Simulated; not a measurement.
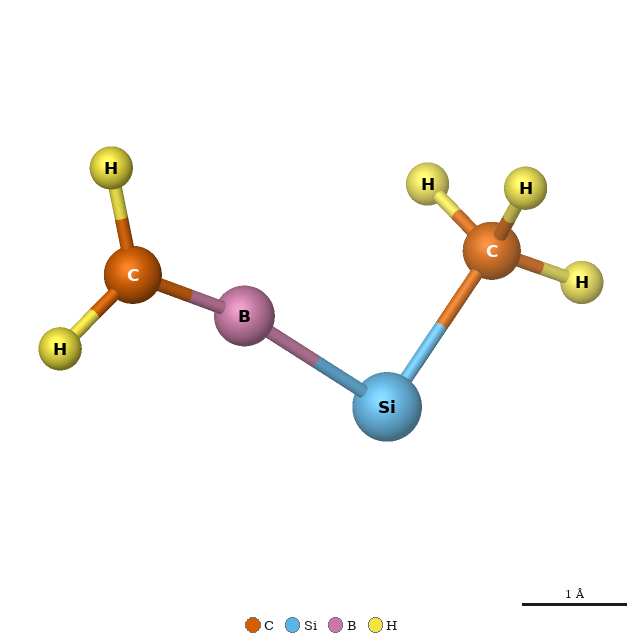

The picture shows a molecular structure as a ball-and-stick model.

Describe the molecule.

Formula C₂H₅BSi. Coordination, clear cases only: 1 C trigonal planar; 1 Si bent; 1 C tetrahedral.

The parts below concern this one geometry. Atoms keep their numbers from picture to picture. The computed structure is the end point of a PBE0-D4/def2-TZVP optimisation. No frequency run is at hand to confirm it as a minimum.

### Geometry

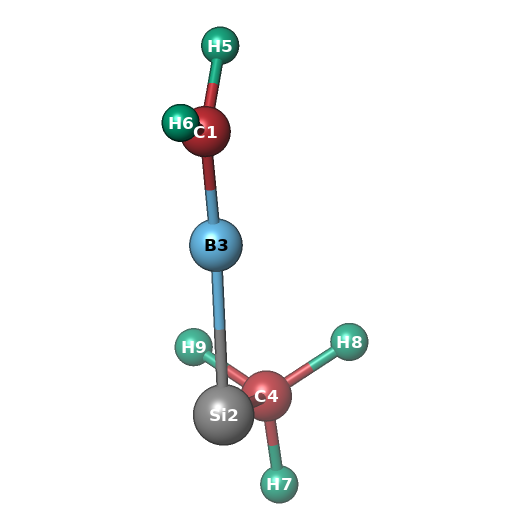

C4 lies behind Si2. The molecule seen a little off the Si2–C4 bond, Si2 in front. Depth is shown by fading: the farther an atom, the more it takes the colour of the background. No frequency run is at hand to confirm it as a minimum.

What is the torsion angle B3–Si2–C4–H7? The sign is positive where the front bond must turn clockwise to cover the back bond.

177°, antiperiplanar (anti).

### Dipole moment

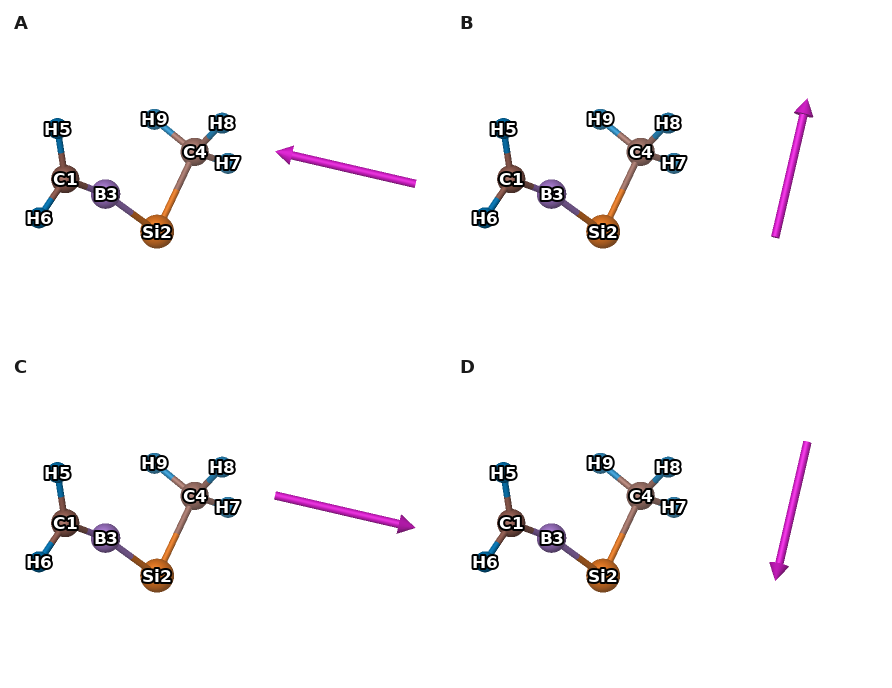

The same molecule four times, each with an arrow. No frequency run is at hand to confirm it as a minimum. Properties computed with RKS PBE0-D4/def2-TZVP.

Which arrow points along the dipole moment, from the negative to the positive end?

B. The dipole moment is 1.31 D; it points from the side of H6 to the side of H8, H9 (the outermost atoms at the two ends).

### Charges

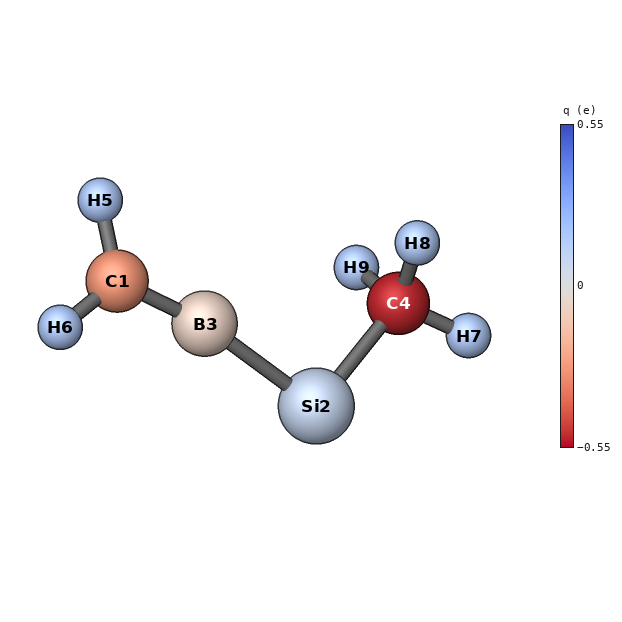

Atoms are coloured by their Mulliken charges. No frequency run is at hand to confirm it as a minimum. Method: RKS PBE0-D4/def2-TZVP.

Give the Mulliken charges atom by atom.

```tsv
atom	value (e)
C1	−0.28
Si2	0.09
B3	−0.07
C4	−0.51
H5	0.15
H6	0.16
H7	0.15
H8	0.15
H9	0.15
```

### Electronic properties

No frequency run is at hand to confirm it as a minimum. Properties computed with RKS B3LYP-D4/def2-TZVPP.

Estimate the dispersion correction.

−28.2 kJ/mol.

Mulliken values depend strongly on the basis set and can even reverse the polarity of a bond.

Wall time of the runs with 9 atoms in the input: B3LYP-D4/def2-TZVPP, 2.2 s; PBE0-D4/def2-TZVP, 41 s. They ran on 2 threads of Arm Neoverse V2. Launch command: `dft run in.yaml --threads 2 --pin off --events-out ev --progress --plain --max-ram 4352MiB`. The times give a sense of scale, and aren't a controlled comparison. The hosts were shared with other jobs. The program was a development build.
